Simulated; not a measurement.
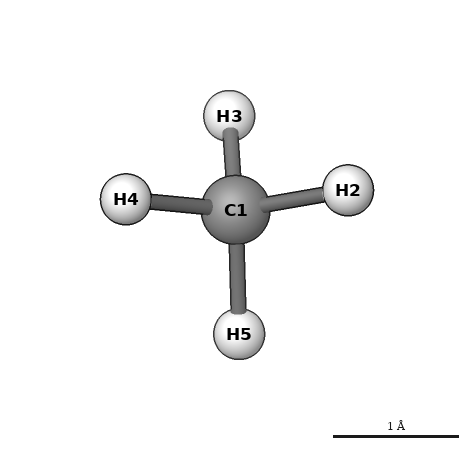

Computed geometry: PBE0-D4/def2-TZVP optimisation. No frequency run is at hand to confirm it as a minimum.

Estimate the angles H2–C1–H3.

```tsv
angle	degrees
H2–C1–H3	109.5
```

The PBE0-D4/def2-TZVP relaxation behind this (5 atoms in its input) took 0.6 s (wall time) on 2 threads of Intel Xeon 6975P-C. The host was shared with other jobs. The program was a development build.
